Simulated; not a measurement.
# Cl: one candidate of a structure search, part 2 of 2

Aim: relax a trial structure of Cl and see where it ends.

DFT PBE, scalar-relativistic, plane waves, PAW. Earlier steps stand in the parts before.

## 4. Final relaxation

The end of the coarse run is made exact in the group found at a tolerance of 0.06 Å and reduced to its primitive cell.

Contents of input.yaml:

```yaml
crystal:
  lattice:
    - [3.9640870265, 0.0, 0.0]
    - [-1.9820435132, 3.4330000677, 0.0]
    - [0.0, 0.0, 6.4188059299]
  atoms:
    - { symbol: Cl, position: [0.6666666667, 0.3333333333, 0.0] }
    - { symbol: Cl, position: [0.3333333333, 0.6666666667, 0.3432688006] }
    - { symbol: Cl, position: [0.3333333333, 0.6666666667, 0.6567311994] }
basis:
  ecutwfc: 420
kpoints:
  mp_grid: { grid: [12, 12, 8] }
hamiltonian:
  xc: pbe
scf:
  occupations: { method: gaussian, width: 0.1 }
output:
  forces: true
  stress: true
  eigenvalues: true
  write_density: true
  write_potential: true
  elf: true
  volumetric_format: npy
relax:
  adjacent_minimum: "off"
  f_tol: 0.01
  max_steps: 80
  cell: { stress_tol: 0.05 }
```

Run with:

```
$ dft run input.yaml --threads 1 --pin off --max-ram 2560MiB --backend cpu --events-out ev --progress --plain --runs-dir out
```

The program printed (excerpt; [...] marks lines left out):

```text
Warning: RAYON_NUM_THREADS=1 ignored (pool sized by the plan → 1); use --threads N
[...]
Pseudopotentials: kind: paw
Pseudopotential: Cl, paw, valence charge 7, recommended cutoff 420 eV (normal), Cl.paw
Functional definition: PBE
[...]
Crystal: 3 atoms, lattice volume = 87.352 Å³
Basis set: ecut = 420 eV, 1737 PW (Γ), exchange–correlation on 54×54×90 points (8 copies of the dense FFT grid, shifted against one another)
Bands: 15, of which v1, the nominal top of the filled ones, is band 11 counted from 1 (10 counted from 0)
Symmetry: 12 space group operations
Space group: P-6m2 (ITA 187), of the structure as read, at distance tolerance 4.4e-5 Å
k-points: 95 of 1152 (time reversal used)
[...]
SCF iter   1: F=—  HF=-3237.430554 eV  |F-HF|=—  |Δ(HF+E_count)|=         —  Δρ=4.38e-3  dr2=3.29e-2  ethr=1.77e-3  ⟨swp⟩=5.9  Hψ=8801  notcnv=0
[...]
        0.000000       0.000000      -0.013778
  P = ⅓ Tr σ = 0.0023 GPa (0.023 kbar)
--- Band table (eV; the first three rows and the last of 95) ---
  k-point 0: bands = ["-16.7051", "-12.6348", "-12.4079", "-4.9677", "-2.6569", "-2.6569", "-0.6115", "-0.1248", "-0.1248", "0.2422", "0.2422", "3.1452", "6.3503", "8.8922", "10.8182"]
[...]
--- Relaxed structure (4 steps of the walk, 4 accepted, 1 SCFs on fresh bases) ---
  F+E_penalty+E_count = -3237.42513903 eV   max|allowed force component| = 4.666e-3 eV/Å   (the final SCF, on the basis selected at the relaxed cell)
  cell:  # Å, volume = 87.5729 Å³
    - [3.98042434226815, -2.8986583479963385e-11, -8.266867006797105e-31]
    - [-1.990212171108972, 3.4471485982606764, 9.901480953634318e-20]
    - [9.577386747265357e-33, 1.8513161493098138e-19, 6.38234680026612]
  atoms:
    - { symbol: Cl, position: [0.6666666666666665, 0.3333333333333333, 2.7910937865924395e-34] }
    - { symbol: Cl, position: [0.3333333333333333, 0.6666666666666665, 0.3424098806869996] }
    - { symbol: Cl, position: [0.3333333333333333, 0.6666666666666665, 0.6575901193130004] }
```

It took 2.2 min on 1 thread of Intel Xeon at 2.50GHz (Skylake/Cascade Lake), shared host; peak memory 0.47 GiB.

The steps of the relaxation:

```csv
step,energy from step 1 (eV/cell),largest force component (eV/Å),pressure (GPa),volume (Å³)
1,0.0000,0.0037,-0.04,87.35
2,-0.0001,0.0022,-0.01,87.32
3,-0.0001,0.0248,0.00,87.33
4,-0.0002,0.0047,0.00,87.57
5,-0.0002,0.0047,0.00,87.57
```

Step 1 is the start. Step 5 repeats the geometry before it on a plane-wave basis chosen anew for that cell, so its energy need not be comparable with the rows above.

|  | before | after | change |
| --- | --- | --- | --- |
| a (Å) | 3.964 | 3.980 | +0.4 % |
| b (Å) | 3.964 | 3.980 | +0.4 % |
| c (Å) | 6.419 | 6.382 | -0.6 % |
| volume (Å³/atom) | 29.12 | 29.19 | +0.3 % |
| shortest distance (Å) | 2.012 | 2.012 | 0.0 % |
| space group (0.01 Å) | P-6m2 | P-6m2 | same |

The run keeps the 12 symmetry operations of the start, so it could not have lowered the symmetry.

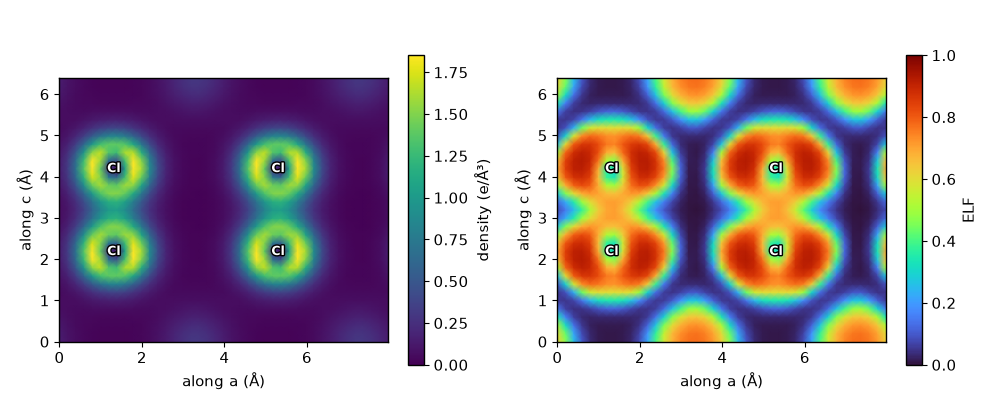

Density (left) and ELF (right) in a lattice plane of the grid's cell (edges 3.98 and 6.38 Å, at 0.667 of the third edge), which holds Cl. Only atoms in the plane are labelled. Both are smooth fields of the valence electrons: close to the nuclei they are not physical.

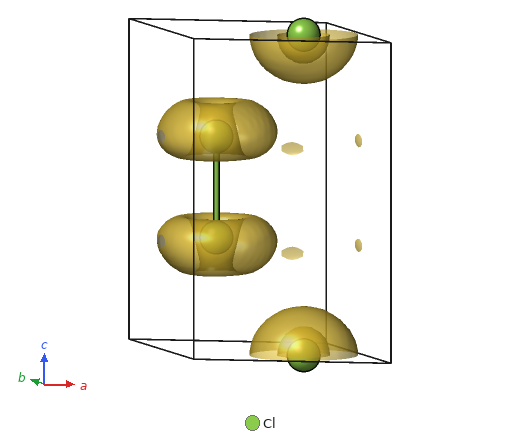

Surface of ELF = 0.82, drawn in one cell.

The highest ELF values outside the cores: 0.92 beside Cl, off the lines to its neighbours, 0.8 Å from Cl; 0.88 in the shell around Cl, 0.8 Å from Cl.

## 5. Changed: symmetry.detect false

Contents of input.yaml:

```yaml
crystal:
  lattice:
    - [3.9804243423, 0.0, 0.0]
    - [-1.9902121711, 3.4471485983, 0.0]
    - [0.0, 0.0, 6.3823468003]
  atoms:
    - { symbol: Cl, position: [0.6666666667, 0.3333333333, 0.0] }
    - { symbol: Cl, position: [0.3333333333, 0.6666666667, 0.3424098807] }
    - { symbol: Cl, position: [0.3333333333, 0.6666666667, 0.6575901193] }
  symmetry: { detect: false }
basis:
  ecutwfc: 420
kpoints:
  mp_grid: { grid: [12, 12, 8] }
hamiltonian:
  xc: pbe
scf:
  occupations: { method: gaussian, width: 0.1 }
output:
  forces: true
  eigenvalues: true
  stress: true
```

Run with:

```
$ dft run input.yaml --threads 1 --pin off --max-ram 2560MiB --backend cpu --events-out ev --progress --plain --runs-dir out
```

The program printed (excerpt; [...] marks lines left out):

```text
Warning: RAYON_NUM_THREADS=1 ignored (pool sized by the plan → 1); use --threads N
[...]
[... 3 set-up lines as earlier in the session ...]
[...]
Crystal: 3 atoms, lattice volume = 87.573 Å³
Basis set: ecut = 420 eV, 1737 PW (Γ), exchange–correlation on 54×54×90 points (8 copies of the dense FFT grid, shifted against one another)
Bands: 15, of which v1, the nominal top of the filled ones, is band 11 counted from 1 (10 counted from 0)
Symmetry: 1 space group operations
k-points: 580 of 1152 (time reversal used)
[...]
SCF iter   1: F=—  HF=-3237.430167 eV  |F-HF|=—  |Δ(HF+E_count)|=         —  Δρ=4.26e-3  dr2=2.84e-2  ethr=1.77e-3  ⟨swp⟩=5.8  Hψ=53618  notcnv=0
[...]
SCF iter   8: F=-3237.425139 eV  HF=-3237.425139 eV  |F-HF|=1.81e-9  |Δ(HF+E_count)|=   1.76e-7  Δρ=3.75e-6  dr2=1.48e-8  ethr=4.76e-10  ⟨swp⟩=7.0  Hψ=45785  notcnv=0
[...]
SCF converged after 8 iterations
Free energy (F): -3237.425139 eV
[...]
E sigma→0 (E₀):  -3237.408421 eV
Entropy (-TS):   -0.033436 eV (-11.145 meV/atom)
Fermi energy:    0.526351 eV
[...]
--- Forces (eV/Å), atoms counted from 1 ---
  atom   1  Cl    -0.00000001     0.00000001    -0.00000114
  atom   2  Cl     0.00000024    -0.00000009     0.00464550
  atom   3  Cl    -0.00000000     0.00000016    -0.00463847
[...]
--- Stress (GPa, compression-positive) ---
        0.010332      -0.000000       0.000001
       -0.000000       0.010332      -0.000001
        0.000001      -0.000001      -0.013768
  P = ⅓ Tr σ = 0.0023 GPa (0.023 kbar)
--- Band table (eV; the first three rows and the last of 580) ---
  k-point 0: bands = ["-16.7050", "-12.6347", "-12.4079", "-4.9677", "-2.6569", "-2.6569", "-0.6115", "-0.1248", "-0.1248", "0.2423", "0.2423", "3.1453", "6.3503", "8.8922", "10.8182"]
[...]
```

Run time: 2.1 min. Hardware: 1 thread of Intel Xeon at 2.50GHz (Skylake/Cascade Lake), shared host; peak memory 0.99 GiB.

| run | ending | energy change | pressure (GPa) | gap (eV) | force (eV/Å) | cycles | time |
| --- | --- | --- | --- | --- | --- | --- | --- |
| step 4 | converged | 0 | 0.0 | 0.00 | 0.00 | - | 2.2 min |
| variant | converged | 0.0 meV/atom | 0.0 | 0.00 | 0.00 | 8 | 2.1 min |

Same state: the changed use of symmetry leaves the energy within 0.5 meV/atom.

## 6. Outcome

The summary covers parts 1 to 2. Changes of volume or cell count from the first structure of part 1.

| quantity | value |
| --- | --- |
| symmetry at the end (tolerance 0.05 Å) | space group P-6m2 (No. 187) |
| conventional cell | a = 3.980 Å, b = 3.980 Å, c = 6.382 Å, α = 90.00°, β = 90.00°, γ = 120.00° |
| volume | 29.19 Å³/atom |
| energy over the standard state (uncorrected; H, N, O, F and Cl as molecules) | +0.31 eV/atom |
| gap on the mesh | none (metal) |

**Reading.** The space group P-6m2 (No. 187) is kept, and the volume per atom grows by 7.4 % from the first guess. It lies above the element's standard state, so it is metastable at best. No finished test with a distortion of lower symmetry is shown, so the end may be a saddle point. The final runs have no spin polarisation, so a magnetic state may lie lower.
